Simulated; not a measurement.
# LaHg (110): surface energy and levels

This session takes LaHg and sets out to cut the (110) surface, relax it and get its surface energy and levels.

Program: an electronic-structure code. Level of theory: DFT PBE, scalar-relativistic, plane waves, PAW. These are calculated values, not measurements.

1 further run of the same task is left out (set aside as unsound or not needed).

**1. Starting point**

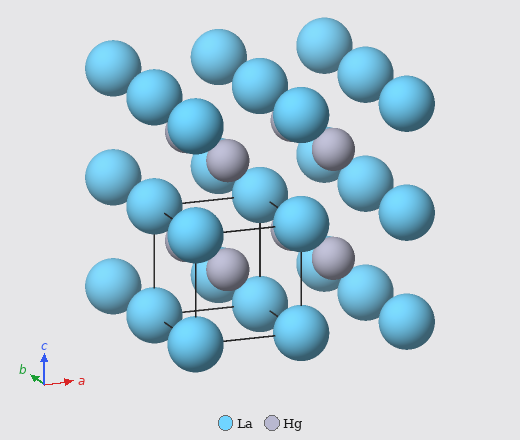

The starting structure, seen slightly off an axis (lanthanum blue, mercury light grey). 2×2×2 cells are drawn. Atoms on the faces are drawn again on the opposite ones.

Coordinates:

```
La Hg
1.0
     3.91479    0.00000    0.00000
     0.00000    3.91479    0.00000
     0.00000    0.00000    3.91479
La Hg
1 1
Direct
  0.00000 0.00000 0.00000
  0.50000 0.50000 0.50000
```

It is the result of an earlier relaxation at this level (volume 30.00 Å³/atom; gap on the mesh: none (metal)).

**2. Bulk reference on the slab's mesh**

input.yaml

```yaml
crystal:
  lattice:
    - [3.9147911336, 0.0, 0.0]
    - [0.0, 5.536350715, 0.0]
    - [0.0, 2.7681753575, 2.7681753575]
  atoms:
    - { symbol: La, position: [0.0, 0.0, 0.0] }
    - { symbol: Hg, position: [0.5, 0.5, 0.0] }
basis:
  ecutwfc: 420
kpoints:
  mp_grid: { grid: [9, 6, 12] }
hamiltonian:
  xc: pbe
scf:
  occupations: { method: gaussian, width: 0.1 }
output:
  forces: true
  stress: true
  eigenvalues: true
```

Command:

```console
$ dft run input.yaml --threads 2 --pin off --max-ram 4096MiB --backend cpu --events-out ev --progress --plain --runs-dir out
```

The program printed, cut to the lines that bear on the results:

```text
[...]
SCF converged after 6 iterations
Free energy (F): -20064.558547 eV
[...]
E sigma→0 (E₀):  -20064.549086 eV
Entropy (-TS):   -0.018921 eV (-9.460 meV/atom)
Fermi energy:    13.013668 eV
[...]
--- Forces (eV/Å), atoms counted from 1 ---
  atom   1  La     0.00000000     0.00000000     0.00000000
  atom   2  Hg     0.00000000     0.00000000     0.00000000
[...]
--- Stress (GPa, compression-positive) ---
        0.207560      -0.000000       0.000000
       -0.000000      -0.021513       0.000000
        0.000000       0.000000      -0.021513
  P = ⅓ Tr σ = 0.0548 GPa (0.548 kbar)
--- Band table (eV; the first three rows and the last of 80) ---
  k-point 0: bands = ["-102.2801", "-50.6957", "-50.6957", "-50.6947", "-20.2037", "-3.6593", "-3.6593", "-3.6556", "5.5452", "5.5456", "5.9214", "5.9214", "5.9214", "6.1541", "12.9520", "12.9546", "14.3168", "14.3168", "14.3195", "14.4124"]
[...]
```

Run time: 3.9 s. Hardware: 2 threads of Intel Xeon Platinum 8375C at 2.90GHz (Ice Lake), shared host; peak memory 0.46 GiB.

The bulk reference has the slab's in-plane cell, mesh and smearing. Its energy with the smearing taken to zero: -10032.2745 eV/atom.

**3. The (110) slab**

Planes are indexed in the bulk's conventional cell (Pm-3m (No. 221)), a = 3.915 Å, b = 3.915 Å, c = 3.915 Å, α = 90.00°, β = 90.00°, γ = 90.00°.

The slab is a (110) slab, 8.3 Å thick as cut, with 15 Å of vacuum; its outer planes are LaHg (top) and LaHg (bottom).

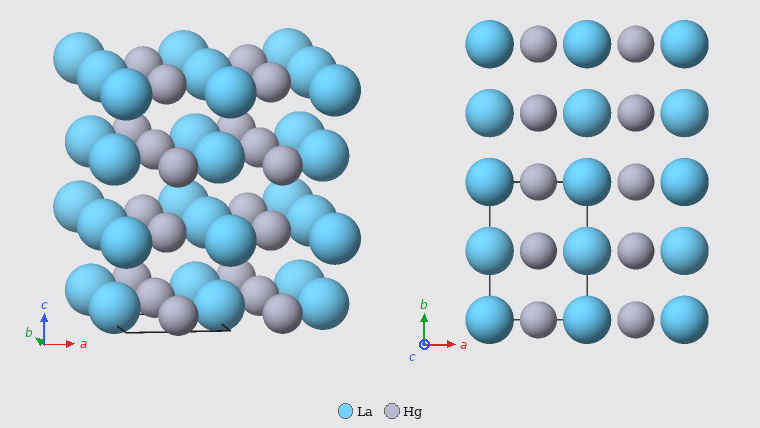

The slab as cut, seen from the side (left, normal up) and from above (right); lanthanum blue, mercury light grey. 2×2 surface cells are drawn, with atoms on the cell's edges repeated; the outline under the slab is one cell, and the vacuum is left out.

**4. The slab as cut, atoms at the bulk's places**

A dipole layer in the vacuum cancels the field that periodic copies would set up if the slab's two faces differ.

input.yaml

```yaml
crystal:
  lattice:
    - [3.9147911336, 0.0, 0.0]
    - [0.0, 5.536350715, 0.0]
    - [0.0, 0.0, 23.3045260726]
  atoms:
    - { symbol: La, position: [0.0, 0.5, 0.3218258967] }
    - { symbol: Hg, position: [0.5, 0.0, 0.3218258967] }
    - { symbol: La, position: [0.0, 0.0, 0.4406086322] }
    - { symbol: Hg, position: [0.5, 0.5, 0.4406086322] }
    - { symbol: La, position: [0.0, 0.5, 0.5593913678] }
    - { symbol: Hg, position: [0.5, 0.0, 0.5593913678] }
    - { symbol: La, position: [0.0, 0.0, 0.6781741033] }
    - { symbol: Hg, position: [0.5, 0.5, 0.6781741033] }
basis:
  ecutwfc: 420
kpoints:
  mp_grid: { grid: [9, 6, 1] }
hamiltonian:
  xc: pbe
scf:
  occupations: { method: gaussian, width: 0.1 }
output:
  forces: true
  stress: true
  eigenvalues: true
  write_density: true
  write_potential: true
  elf: true
  volumetric_format: npy
efield:
  axis: 3
  dipole_correction: true
  ramp_width: 0.04
```

Command:

```console
$ dft run input.yaml --threads 2 --pin off --max-ram 4096MiB --backend cpu --events-out ev --progress --plain --runs-dir out
```

The program printed, cut to the lines that bear on the results:

```text
Warning: RAYON_NUM_THREADS=2 ignored (pool sized by the plan → 2); use --threads N
[...]
Pseudopotentials: kind: paw
Pseudopotential: La, paw, valence charge 11, recommended cutoff 420 eV (normal), La.paw
Pseudopotential: Hg, paw, valence charge 20, recommended cutoff 420 eV (normal), Hg.paw
Functional definition: PBE
[...]
Crystal: 8 atoms, lattice volume = 505.094 Å³
Basis set: ecut = 420 eV, 9915 PW (Γ), exchange–correlation on 54×80×320 points (8 copies of the dense FFT grid, shifted against one another)
Bands: 75, of which v1, the nominal top of the filled ones, is band 62 counted from 1 (61 counted from 0)
Symmetry: 4 space group operations
k-points: 20 of 54
[...]
SCF iter   1: F=—  HF=-80256.391268 eV  |F-HF|=—  |Δ(HF+E_count)|=         —  Δρ=1.93e-3  dr2=5.19e-2  ethr=1.77e-3  p=0.000 e·Å  D=1.45e-13 V/Å  ΔV_dip=-0.00 eV  dr2_dipole=1.00e-5  V_vac-E_F(+/−)=3.07/3.07 eV  ⟨swp⟩=10.5  Hψ=7768  notcnv=0
[...]
WARN: The output density's exchange-correlation potential varies sharply where the density is thin. Do not read a vacuum level from v_tot or v_xc, or from such a field of the output density. On a cell that repeats whose density bears no net charge and no dipole along the vacuum's axis use [...]
SCF converged after 8 iterations
Free energy (F): -80256.390969 eV
[...]
E sigma→0 (E₀):  -80256.360140 eV
Entropy (-TS):   -0.061658 eV (-7.707 meV/atom)
Fermi energy:    4.604319 eV
Dipole field:    D = 0.000000 V/Å  (p = 0.000000 e·Å, saw-weighted, corrected)
Work function:   Φ+ = 3.1577 eV   Φ− = 3.1577 eV
Levels:          The Fermi level and band energies are counted from a zero that moves with the ramp; work functions are not
[...]
--- Forces (eV/Å), atoms counted from 1 ---
  atom   1  La     0.00000000     0.00000000     0.15321650
  atom   2  Hg     0.00000000     0.00000000     0.06334295
  atom   3  La     0.00000000     0.00000000     0.07680778
  atom   4  Hg     0.00000000    -0.00000000    -0.09963945
  atom   5  La     0.00000000    -0.00000000    -0.07680542
  atom   6  Hg     0.00000000     0.00000000     0.09963992
  atom   7  La     0.00000000    -0.00000000    -0.15321915
  atom   8  Hg     0.00000000    -0.00000000    -0.06334398
[...]
--- Stress (GPa, compression-positive) ---
       -0.763424      -0.000000       0.000000
       -0.000000      -0.979263      -0.000000
        0.000000      -0.000000      -0.550339
  P = ⅓ Tr σ = -0.7643 GPa (-7.643 kbar)
--- Band table (eV; the first three rows and the last of 20) ---
[...]
```

Run time: 51 s. Hardware: 2 threads of Intel Xeon Platinum 8375C at 2.90GHz (Ice Lake), shared host; peak memory 1.1 GiB.

From the log: work function 3.16 eV.

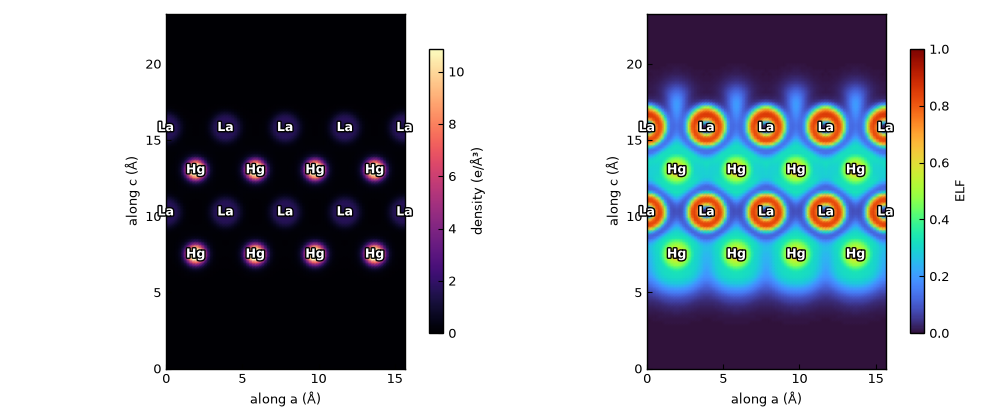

Density (left) and ELF (right) in a lattice plane of the grid's cell (edges 3.91 and 23.30 Å, at 0.000 of the third edge), which holds Hg and La. Only atoms in the plane are labelled; the density scale stops at 10.87 e/Å³. Both are smooth fields of the valence electrons: close to the nuclei they are not physical.

(Part 1 of 2 ends here.)
